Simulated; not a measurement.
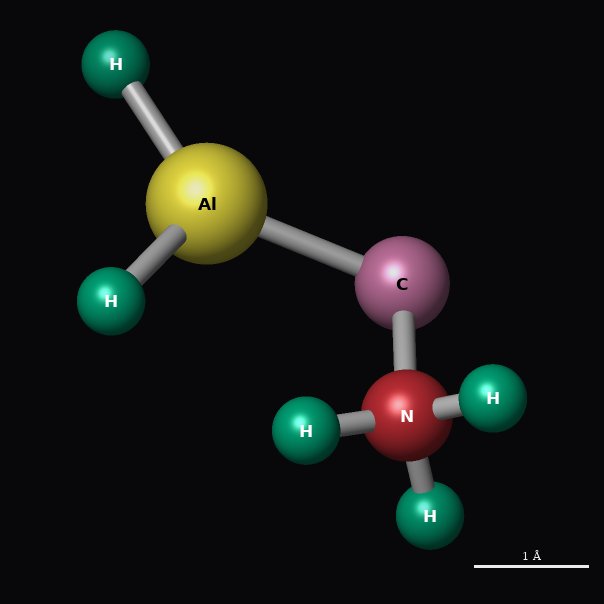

Charge −1, singlet. The computed structure is the end point of a PBE0-D4/def2-TZVPD optimisation. No frequency run is at hand to confirm it as a minimum.

> Count the atoms of each element.

CH5AlN(-), 8 atoms: 1 carbon, 5 hydrogen, 1 aluminium and 1 nitrogen.

> Count the bonded pairs by element.

3 N–H, 2 Al–H, 1 C–N, 1 C–Al. Sticks follow a distance rule.

> How many sets of symmetry-equivalent atoms are there?

7: 1 C, 1 N, 1 Al, 2 H, 1 H, 1 H, 1 H.

> What is the point group of this geometry?

Cs.

Time and hardware: the PBE0-D4/def2-TZVPD run behind this (8 atoms in its input) took 28 s on 2 threads of Arm Neoverse V1. The host was shared, and the program was a development build.
